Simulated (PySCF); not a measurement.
**Run report: CH₆BFSi, single-point calculation**

System: CH₆BFSi.
Method: MP2/6-31+G*, RHF (PySCF 2.14.0).

The geometry comes from this level: PBE0-D4/def2-TZVP.

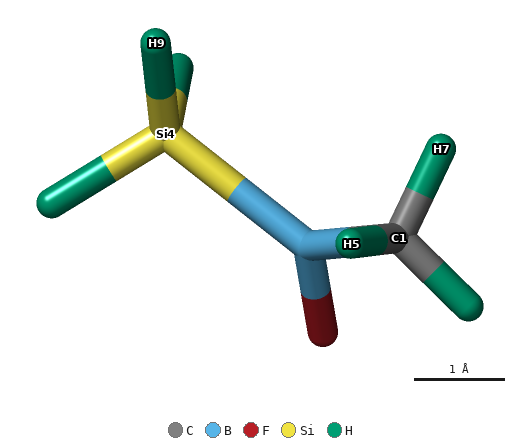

Figure 1. The structure (stick view, seen at a tilt; atoms are numbered from 1 in the order of the input). Bond lengths as drawn: B–C 1.56 Å, B–F 1.33 Å, B–Si 2.05 Å, C–H 1.09 to 1.10 Å and H–Si 1.49 Å.

The input (job.py):
```python
# CB(F)[SiH3]
from pyscf import gto, scf, mp

mol = gto.Mole()
mol.atom = [
    ('C', (-0.194700, 1.062600, -1.173800)),
    ('B', (0.436400, -0.202200, -0.521600)),
    ('F', (1.334700, -0.902100, -1.212300)),
    ('Si', (-0.009900, -0.900200, 1.348500)),
    ('H', (-0.019200, 1.937900, -0.537600)),
    ('H', (0.178600, 1.270800, -2.178600)),
    ('H', (-1.285200, 0.955600, -1.212600)),
    ('H', (-0.585400, -2.272200, 1.261900)),
    ('H', (-0.994000, -0.026800, 2.045400)),
    ('H', (1.222000, -0.974700, 2.183600)),
]
mol.max_memory = 1860
mol.basis = '6-31+g*'
mol.verbose = 4
mol.build()

hf = scf.RHF(mol)
hf.conv_tol = 1e-10
hf.kernel()
if not hf.converged:
    hf = hf.newton().run(hf.mo_coeff, hf.mo_occ)

pt = mp.MP2(hf, frozen=8).run()
etot = pt.e_tot
print('E = %.10f Eh' % etot)
```

Launched with:
```bash
OMP_NUM_THREADS=1 python job.py
```

The program's output:
```
PySCF version 2.14.0

[INPUT] num. atoms = 10
[INPUT] num. electrons = 40
[INPUT] charge = 0
[INPUT] spin (= nelec alpha-beta = 2S) = 0
[INPUT] symmetry False subgroup None
[INPUT] Mole.unit = angstrom
[INPUT] Symbol           X                Y                Z      unit          X                Y                Z       unit  Magmom
[INPUT]  1 C     -0.194700000000   1.062600000000  -1.173800000000 AA   -0.367929676453   2.008022979963  -2.218160525014 Bohr   0.0
[INPUT]  2 B      0.436400000000  -0.202200000000  -0.521600000000 AA    0.824676480760  -0.382102622387  -0.985681146573 Bohr   0.0
[INPUT]  3 F      1.334700000000  -0.902100000000  -1.212300000000 AA    2.522217458457  -1.704721936970  -2.290914980810 Bohr   0.0
[INPUT]  4 Si    -0.009900000000  -0.900200000000   1.348500000000 AA   -0.018708288633  -1.701131457333   2.548295678976 Bohr   0.0
[INPUT]  5 H     -0.019200000000   1.937900000000  -0.537600000000 AA   -0.036282741592   3.662100256795  -1.015916764566 Bohr   0.0
[INPUT]  6 H      0.178600000000   1.270800000000  -2.178600000000 AA    0.337505085847   2.401463959097  -4.116957334977 Bohr   0.0
[INPUT]  7 H     -1.285200000000   0.955600000000  -1.212600000000 AA   -2.428676015291   1.805822284634  -2.291481898648 Bohr   0.0
[INPUT]  8 H     -0.585400000000  -2.272200000000   1.261900000000 AA   -1.106245673320  -4.293835700237   2.384645396589 Bohr   0.0
[INPUT]  9 H     -0.994000000000  -0.026800000000   2.045400000000 AA   -1.878387767818  -0.050644660138   3.865245815185 Bohr   0.0
[INPUT] 10 H      1.222000000000  -0.974700000000   2.183600000000 AA    2.309245324219  -1.841916053614   4.126405965600 Bohr   0.0

nuclear repulsion = 144.503085709831
number of shells = 46
number of NR pGTOs = 172
number of NR cGTOs = 88
basis = 6-31+g*
ecp = {}

******** <class 'pyscf.scf.hf.RHF'> ********
method = RHF
initial guess = minao
damping factor = 0
level_shift factor = 0
DIIS = <class 'pyscf.scf.diis.CDIIS'>
diis_start_cycle = 1
diis_space = 8
diis_damp = 0
SCF conv_tol = 1e-10
SCF conv_tol_grad = None
SCF max_cycles = 50
direct_scf = True
direct_scf_tol = 1e-13
Set gradient conv threshold to 1e-05
Initial guess from minao.
init E= -454.532325141851
  HOMO = -0.264725729717204  LUMO = 0.0227680856581083  gap/eV = 7.82311
cycle= 1 E= -454.378727137954  delta_E= 0.154  |g|= 0.472  |ddm|= 2.47
  HOMO = -0.420800115060711  LUMO = 0.043778547883897  gap/eV = 12.64183
cycle= 2 E= -454.434701815735  delta_E= -0.056  |g|= 0.255  |ddm|= 0.614
  HOMO = -0.406439075449203  LUMO = 0.047691929263983  gap/eV = 12.35753
cycle= 3 E= -454.446619670699  delta_E= -0.0119  |g|= 0.0576  |ddm|= 0.196
  HOMO = -0.404301235755844  LUMO = 0.0489678864745833  gap/eV = 12.33408
cycle= 4 E= -454.447965685141  delta_E= -0.00135  |g|= 0.00887  |ddm|= 0.111
  HOMO = -0.408511160843984  LUMO = 0.0487654376941991  gap/eV = 12.44313
cycle= 5 E= -454.448018622693  delta_E= -5.29e-05  |g|= 0.00221  |ddm|= 0.0302
  HOMO = -0.408294711726934  LUMO = 0.0487691934321757  gap/eV = 12.43734
cycle= 6 E= -454.44802232454  delta_E= -3.7e-06  |g|= 0.000461  |ddm|= 0.00884
  HOMO = -0.40832641587679  LUMO = 0.0487815740783519  gap/eV = 12.43854
cycle= 7 E= -454.448022493719  delta_E= -1.69e-07  |g|= 0.000116  |ddm|= 0.00182
  HOMO = -0.408347675449089  LUMO = 0.048781246031786  gap/eV = 12.43911
cycle= 8 E= -454.448022503744  delta_E= -1e-08  |g|= 3.34e-05  |ddm|= 0.000461
  HOMO = -0.408341501191051  LUMO = 0.0487822232666941  gap/eV = 12.43897
cycle= 9 E= -454.448022504436  delta_E= -6.92e-10  |g|= 9.61e-06  |ddm|= 0.000111
  HOMO = -0.408341681363588  LUMO = 0.0487823602959701  gap/eV = 12.43898
cycle= 10 E= -454.448022504509  delta_E= -7.33e-11  |g|= 2.61e-06  |ddm|= 4.09e-05
  HOMO = -0.40834185250749  LUMO = 0.0487823908795582  gap/eV = 12.43898
```

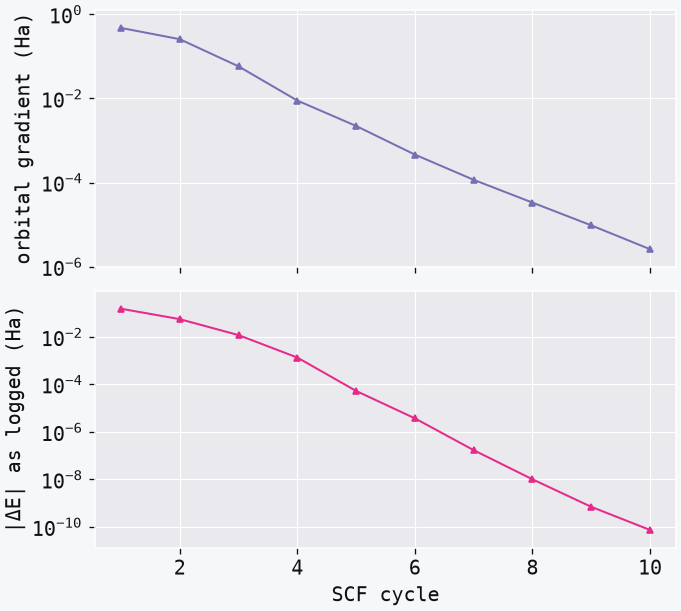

Figure 2. Convergence of the self-consistent field: orbital gradient and size of the energy change against the SCF cycle. The residual falls at every step.

```
Extra cycle  E= -454.448022504513  delta_E= -3.18e-12  |g|= 1.08e-06  |ddm|= 7.27e-06
converged SCF energy = -454.448022504513

******** <class 'pyscf.mp.mp2.RMP2'> ********
nocc = 12, nmo = 80
frozen orbitals 8
E(RMP2) = -454.906573615218  E_corr = -0.458551110705125
E(SCS-RMP2) = -454.904668489285  E_corr = -0.456645984772918
E_corr(same-spin) = -0.108017709315267
E_corr(oppo-spin) = -0.350533401389858
E = -454.9065736152 Eh
```

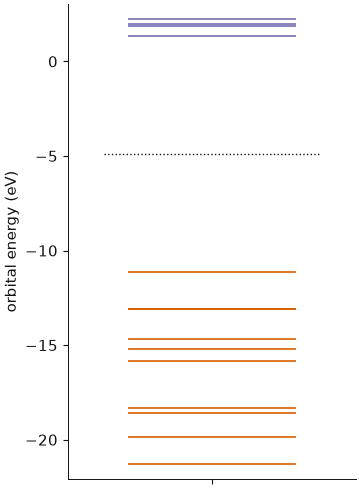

Figure 3. Orbital energies near the frontier (SCF reference); the dotted line parts filled from empty levels, and levels within 0.02 eV of each other stand side by side. Highest filled −11.11 eV, lowest empty 1.33 eV, 12.44 eV apart.

Key numbers:

| quantity | value |
| --- | --- |
| outcome | converged |
| total energy | −454.906574 hartree |
| SCF energy | −454.448023 hartree |
| correlation energy | −0.458551 hartree |
| basis functions | 88 |
| HOMO of the SCF reference | −11.11 eV |
| LUMO of the SCF reference | 1.33 eV |
| hardware | 1 thread of AMD EPYC 7571, 16 GiB of memory available, shared host |
| wall time | 5.4 s |
| peak memory | 0.2 GiB |
